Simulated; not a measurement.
TiH₂OF₄: several calculations on one system

**1. Relaxation**

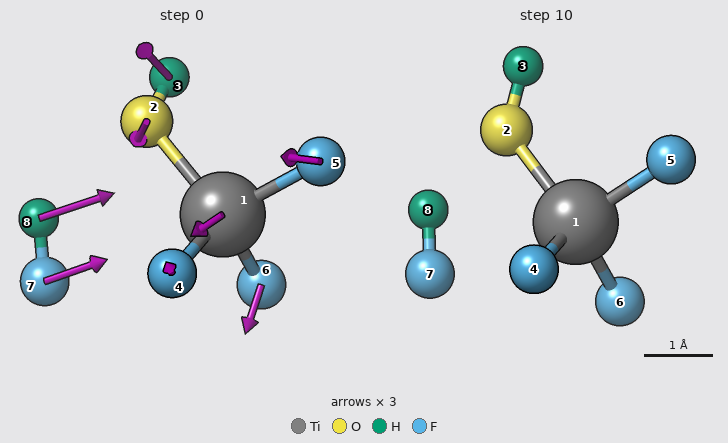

The structure of TiH2OF4 before (left) and after (right) a relaxation, at one scale. The purple arrows give the displacements, 3 times their true length.

A ball-and-stick model, seen at a tilt.

The run was meant to prepare an end point of a later path (reaction) calculation, from a guessed geometry; whether the relaxed structure still is that end point isn't judged here.

These are results of RKS revPBE-D4/def2-SVP, not measurements. Set-up: no spin polarisation; force threshold 0.03 eV/Å; at most 50 steps.

Question: What changed between the two?

Answer: Over 10 geometry steps the energy falls by 20.3 kJ/mol. Largest force component: 1.3 eV/Å at the start, 0.021 eV/Å at the end. The largest move after the best rigid fit is that of H3, 0.42 Å. By element the largest moves are H 0.42 Å, F 0.36 Å, O 0.26 Å, Ti 0.23 Å. Among the contacts that change: Ti1–F7 3.023 → 2.448 Å, Ti1–H8 2.950 → 2.433 Å, Ti1–O2 1.880 → 1.849 Å, F7–H8 0.933 → 0.963 Å. Bond angles that change, for instance: Ti1–O2–H3 120.5° → 126.9°, O2–Ti1–F5 106.5° → 100.1°, O2–Ti1–F4 111.3° → 115.9°. Among other motions, groups turn about Ti1–O2 by about 55°.

Limits of the set-up: the start holds two separate molecules, 2.2 Å apart at their closest, whose relative position is a soft coordinate.

**2. Relaxation**

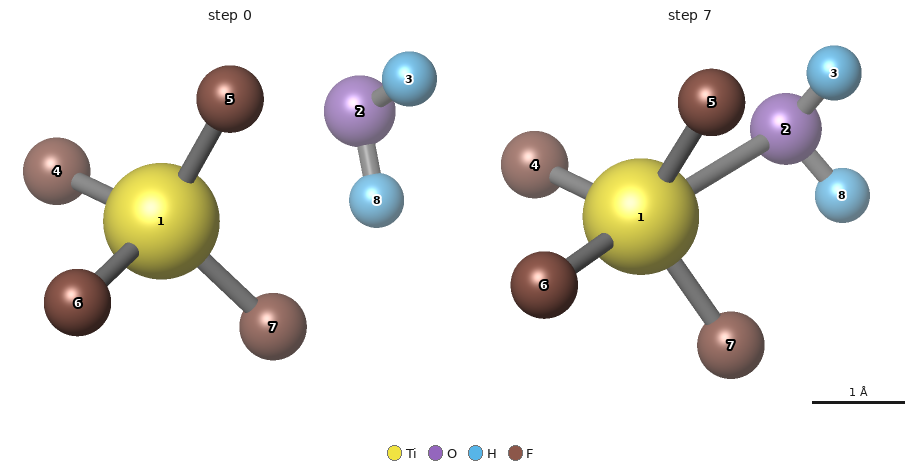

The structure of TiH₂OF₄ before (left) and after (right) a relaxation, at one scale.

A ball-and-stick model, seen from a free direction.

The run was meant to prepare an end point of a later path (reaction) calculation, from a guessed geometry; whether the relaxed structure still is that end point isn't judged here.

All numbers below come from RKS revPBE-D4/def2-SVP. Settings: no spin polarisation; force threshold 0.03 eV/Å; at most 50 steps.

Summarise the run.

Answer. The atom that moves furthest after the best rigid fit is O2 (0.49 Å). By element the largest moves are O 0.49 Å, H 0.40 Å, Ti 0.26 Å, F 0.25 Å. Near-neighbour distances that change, for instance: Ti1–O2 3.106 → 2.371 Å, Ti1–H3 3.323 → 2.788 Å, Ti1–H8 2.981 → 2.791 Å, Ti1–F7 1.804 → 1.777 Å. New bonds form, among them: Ti1–O2 (3.11 → 2.37 Å). Among the angles between lasting bonds that change: F5–Ti1–F6 106.1° → 100.1°, F5–Ti1–F7 112.2° → 117.7°, F4–Ti1–F6 106.6° → 101.5°. After 7 geometry steps the energy has fallen by 28.4 kJ/mol. Largest force component: 0.86 eV/Å at the start, 0.0044 eV/Å at the end. Cost: 11 s on 4 threads of Arm Neoverse V2, on a shared host, peak memory 0.17 GiB.

**3. Path**

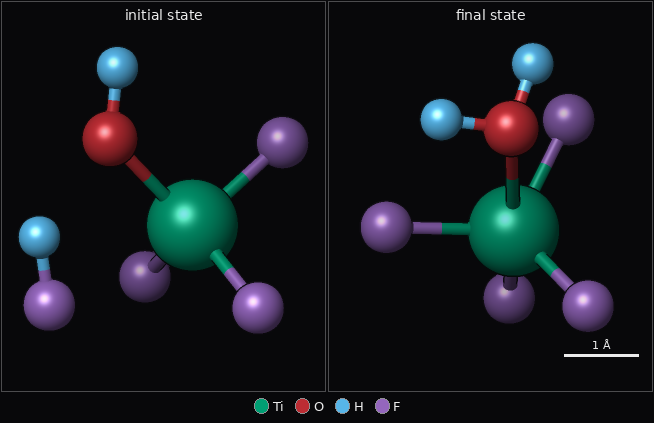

The two relaxed end points of a path for TiH₂OF₄. The picture is a ball-and-stick view, seen at a tilt.

Level of theory: RKS revPBE-D4/def2-SVP.

Run with 5 movable images; climbing image; force threshold 0.03 eV/Å; iteration limit 60.

Start:
```xyz
8

Ti   -0.0238   -0.0910    0.0443
O    -0.1549   -0.1906    1.8863
H    -0.6758    0.3910    2.4676
F     1.5482    0.3638   -0.5890
F    -1.0254    1.3145   -0.2583
F    -0.8194   -1.3752   -0.8486
F     1.2384   -1.9493    1.0181
H     0.8455   -1.5393    1.7956
```

End:
```xyz
8

Ti    0.0718   -0.5133   -0.1671
O     0.5162    0.0571    2.0908
H    -0.3132    0.4583    2.4171
F     1.5167    0.4327   -0.4811
F    -1.3818    0.3983    0.2954
F    -0.3802   -1.0107   -1.7890
F     0.3256   -2.1018    0.5876
H     0.5777   -0.7967    2.5625
```

**Predict the minimum-energy path and its barrier.**

The energy climbs by 3.1 kcal/mol to image 1 and then falls by 18.9 kcal/mol, so the end point sits at −15.8 kcal/mol. Breaking: F7–H8 (0.96 → 1.12 at the top → 2.38 Å). Forming: O2–H8 (1.68 → 1.25 at the top → 0.98 Å), Ti1–F7 (2.45 → 2.13 at the top → 1.78 Å). The band converged in 16 iterations. The largest component of the band force went from 6.4 to 0.015 eV/Å. The climbing image converged on the top of the path. Its vibrational analysis gives one imaginary mode (482i cm⁻¹), as a transition state must have.

Energies of the converged images:

```csv
image,path (Å),E (kcal/mol)
0,0.00,0.0
1,0.68,3.1
2,1.17,-5.6
3,1.66,-10.1
4,2.15,-12.3
5,2.64,-14.6
6,3.13,-15.8
```

The geometry at the top of the path:

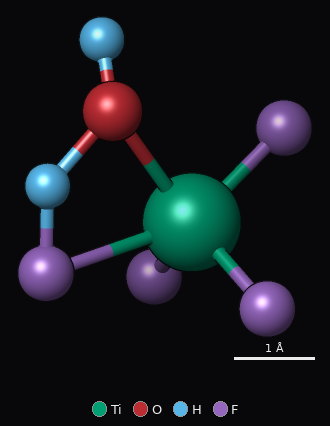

Cost: 97 s on 4 threads of Arm Neoverse V2, on a shared host, peak memory 0.17 GiB.
